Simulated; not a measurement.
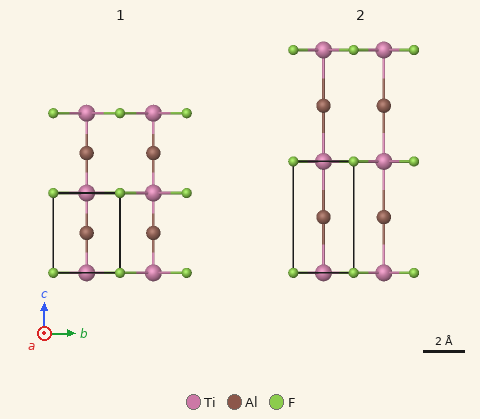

Two geometries of a crystal of TiAlF (a generated structure, set up in P4/mmm) (coarse preliminary run), drawn at one scale. One is the start of a relaxation, the other its converged end. A ball-and-stick model of the cell of the calculation, repeated 1 × 2 × 2 with one cell outlined, seen along the a axis.

Method: DFT PBE, scalar-relativistic, plane waves, PAW. Set-up: plane-wave cutoff 420 eV; k-point mesh 6 × 6 × 4; occupations gaussian; smearing width 0.1 eV; collinear spin; cell and atoms relaxed; force threshold 0.04 eV/Å; at most 70 steps.

Which one is relaxed?

Answer. Structure 2 is the relaxed one. The energy falls by 5.681 eV per cell of the calculation in 12 accepted moves (15 points after the start). All forces vanish by symmetry, so only the cell relaxes. Pressure: 37.16 GPa at the start and 0.00 GPa at the end. The SCF was repeated 3 times at an unchanged geometry on a basis and grid sized afresh for the cell, which shifted the energy by 0.406 eV per cell of the calculation at most. No atom moves by more than 0.005 Å relative to the cell. Cell: a = b 3.283 → 2.970 Å (−9.5 %), c 3.930 → 5.485 Å (+39.6 %). Volume +14.3 %. Near-neighbour distances that change, for instance: Al–Ti 1.965 → 2.742 Å, Ti–Ti 3.283 → 2.970 Å, F–Ti 2.321 → 2.100 Å. The space group stays P4/mmm (No. 123). The program noted that the starting moments weren't kept. The run may lie on a higher electronic state than the lowest, so the end point isn't shown to be the ground-state structure. The run took 4 min on 1 thread of Intel(R) Xeon(R) Processor @ 2.50GHz (Skylake/Cascade Lake), on a shared host, peak memory 0.43 GiB.

Limits of the set-up: the k-point mesh is coarse for a cell with partly filled bands.
